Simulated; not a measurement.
A series of calculations on CH₄AlF and related structures

**1. Relaxation**

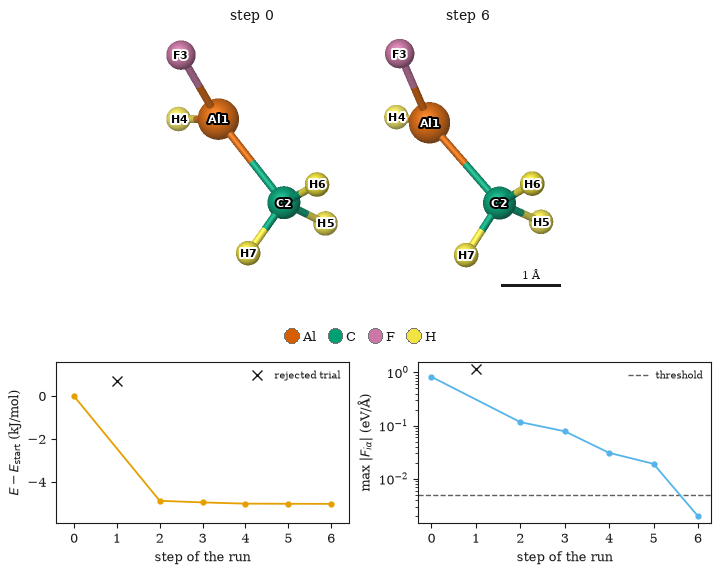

First and last geometry of a relaxation of CH₄AlF, with the history of the run. The picture is a ball-and-stick view, seen from a free direction.

It is one of the separated products of a reaction.

All numbers below come from an electronic-structure code, RKS PBE0-D4/def2-TZVP. (force threshold 0.005 eV/Å; at most 200 steps)

### Read the history and describe the run.

It converged. Over 5 accepted moves (6 points after the start) the energy falls by 5.02 kJ/mol. Largest force component: 0.82 eV/Å at the start, 0.002 eV/Å at the end. The line search rejected the trial step at point 1 of the run, counted from 0. Al1 moves most after the best rigid fit: 0.11 Å. By element the largest moves are Al 0.11 Å, F 0.06 Å, H 0.05 Å, C 0.01 Å. Near-neighbour distances that change, for instance: Al1–F3 1.675 → 1.654 Å, Al1–C2 1.943 → 1.938 Å.

**2. Relaxation**

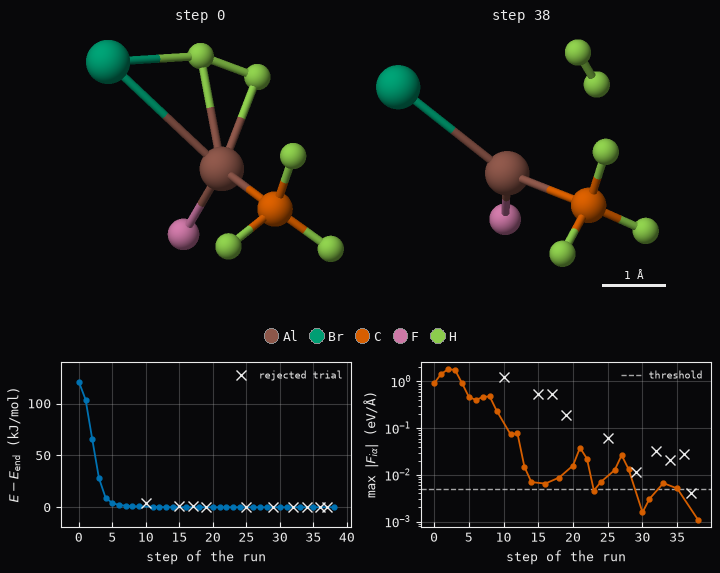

First and last geometry of a relaxation of CH₅AlBrF (started from a transition state, displaced along its imaginary mode), with the history of the run. A ball-and-stick model, seen from a free direction.

All numbers below come from RKS PBE0-D4/def2-TZVP.

Input file:
```yaml
crystal:
  periodic: [false, false, false]
  atoms:
    - {symbol: Al, position_ang: [-0.620255, 0.124393, -0.287568]}
    - {symbol: Br, position_ang: [0.331546, 2.463817, -0.560711]}
    - {symbol: C, position_ang: [0.476444, -0.915909, 0.925458]}
    - {symbol: F, position_ang: [-2.264363, 0.263327, -0.091777]}
    - {symbol: H, position_ang: [0.111765, 1.162970, -1.630515]}
    - {symbol: H, position_ang: [-0.148007, 0.206849, -1.924214]}
    - {symbol: H, position_ang: [1.531436, -0.839412, 0.647535]}
    - {symbol: H, position_ang: [0.365280, -0.484962, 1.927639]}
    - {symbol: H, position_ang: [0.216254, -1.981172, 0.994052]}
basis:
  gaussian: {orbitals: def2-TZVP}
hamiltonian: {xc: pbe0, dispersion: d4}
relax: {f_tol: 0.005, max_steps: 200}
```

Launched with:
```bash
dft run in.yaml --threads 4 --pin off --events-out ev --progress --plain --max-ram 9574MiB
```

Question: What do the curves and the structures tell?

Answer: It converged. The atom that moves furthest after the best rigid fit is H5 (0.91 Å). Largest moves by element: H 0.91 Å, Br 0.68 Å, Al 0.65 Å, F 0.24 Å, C 0.13 Å. Near-neighbour distances that change, for instance: Br2–H5 1.699 → 3.158 Å, Al1–H6 1.705 → 2.349 Å, Al1–H5 1.849 → 2.349 Å, Al1–Br2 2.540 → 2.256 Å. Bonds break, among them: Al1–H6 (1.71 → 2.35 Å), Br2–H5 (1.70 → 3.16 Å). Bond angles that change, for instance: Br2–Al1–C3 110.5° → 122.0°, Br2–Al1–F4 107.8° → 116.1°, Al1–C3–H9 115.2° → 111.5°. Over 28 accepted moves (38 points after the start) the energy falls by 120.9 kJ/mol. The largest force component goes from 0.91 to 0.0011 eV/Å. The line search rejected the trial steps at points 10, 15, 17, 19, 25, 29, 32, 34 and more of the run, counted from 0. The forces were under the threshold at step 23 (counted from 0), but the run went on from there.

**3. Reaction**

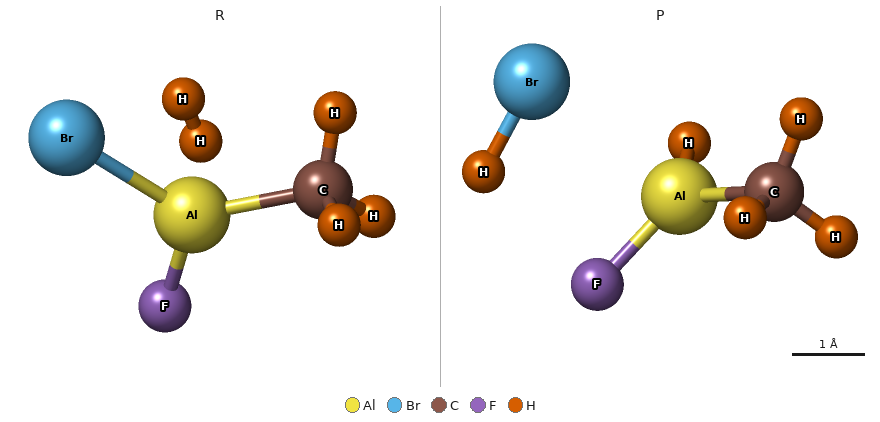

Reactant (R) and product (P) of one elementary step of CH5AlBrF. Style: ball-and-stick. Shown at a tilt.

Stationary points at PBE0-D4/def2-TZVP, single-point energies with CAM-B3LYP-D4, PBE-QIDH, r2SCAN-D4 (def2-TZVPP where no basis is named). The energies are electronic, without zero-point or thermal terms, and both ends are the minima reached downhill from the saddle, with any fragments still in contact.

### Predict the saddle point between them and the barrier.

Counted by bonded pieces, R holds CH₃AlBrF + H₂ and P holds CH₄AlF + HBr. From R over the saddle to P, bonds form: Al–H (2.35 → 1.63 → 1.58 Å), Br–H (3.16 → 1.50 → 1.43 Å). Bonds break: Al–Br (2.26 → 2.75 → 2.83 Å), H–H (0.75 → 1.51 → 3.73 Å). The saddle has one imaginary mode, 283i cm⁻¹. With CAM-B3LYP-D4 the barrier is 34.7 kcal/mol from R and 5.4 kcal/mol from P, and P lies 29.3 kcal/mol above R. By Pauling bond orders of the changing bonds the saddle lies closer to P, the higher end, as Hammond's postulate suggests.

```
       level  barrier from R (kcal/mol)  barrier from P (kcal/mol)  P less R (kcal/mol)
CAM-B3LYP-D4                       34.7                        5.4                 29.3
    PBE-QIDH                       35.8                        4.6                 31.2
   r2SCAN-D4                       33.6                        2.2                 31.5
```

The saddle point in the same view, with dashed sticks for the bonds that form or break:

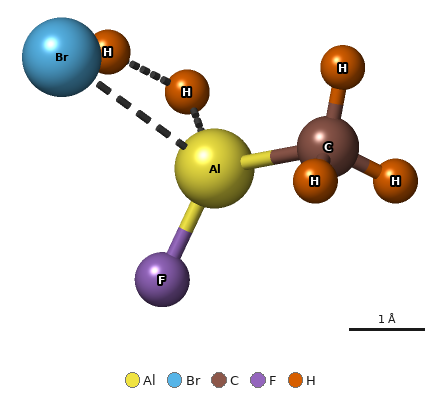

Limits of the set-up: the start holds two separate molecules, 2.3 Å apart at their closest, whose relative position is a soft coordinate.

**4. Path**

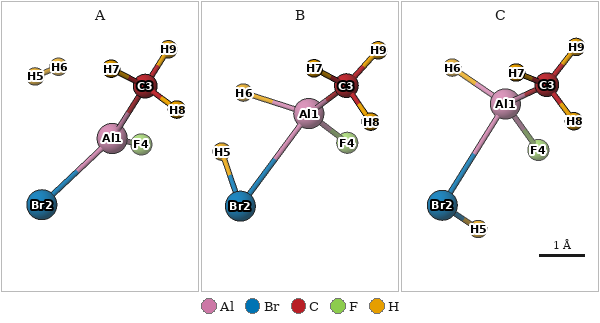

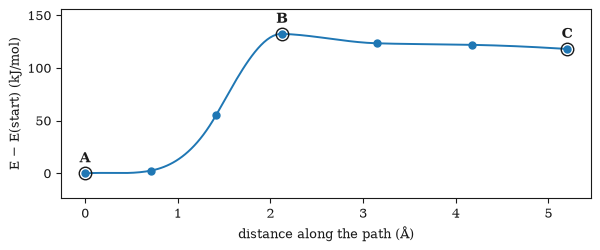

A search for the minimum-energy path of CH₅AlBrF, made up at the start of CH3AlBrF and H$_{2}$ by the nudged elastic band. Images are numbered from 0 (start) to 6 (end). Frames A to C are images 0, 3, 6. Style: ball-and-stick. Shown from a free direction.

Theory: RKS PBE0-D4/def2-SVP. Set-up: 5 movable images; climbing image.

> Describe the mechanism and the energy profile.

The highest point, image 3, lies 132.4 kJ/mol above the start and 14.4 kJ/mol above the end; the end is at +118.1 kJ/mol relative to the start. Breaking: H5–H6 (0.75 → 1.55 at the top → 3.73 Å). Forming: Al1–H6 (2.35 → 1.63 at the top → 1.58 Å), Br2–H5 (3.16 → 1.49 at the top → 1.43 Å). The band converged in 15 iterations. The largest component of the band force went from 3.4 to 0.044 eV/Å. The climbing image converged on the top of the path. The largest force component is 0.55 eV/Å at the start and 0.39 eV/Å at the end; unless such forces sit on atoms held in place, that end is no minimum, and the barrier measured from it can be far off.

Limits of the set-up: the start holds two separate molecules, 2.3 Å apart at their closest, whose relative position is a soft coordinate.

Cost: 15 timed runs behind this (inputs of 7 to 9 atoms) needed 1.3 to 76 s of wall time each (median 1.9 s), on 4 threads of AMD EPYC 9R45. Among them: CAM-B3LYP-D4/def2-TZVPP (3 runs, 9 atoms), 1.3 to 1.4 s each; r2SCAN-D4/def2-TZVPP (3 runs, 9 atoms), 1.4 s each; PBE0-D4/def2-TZVP relaxation (7 atoms), 4 s; PBE0-D4/def2-TZVP (9 atoms), 44 s; PBE0-D4/def2-TZVP vibrational analysis (3 runs, 9 atoms), 51 to 54 s each. Each time covers all that its run computed. The hosts were shared with other jobs. The program was a development build.
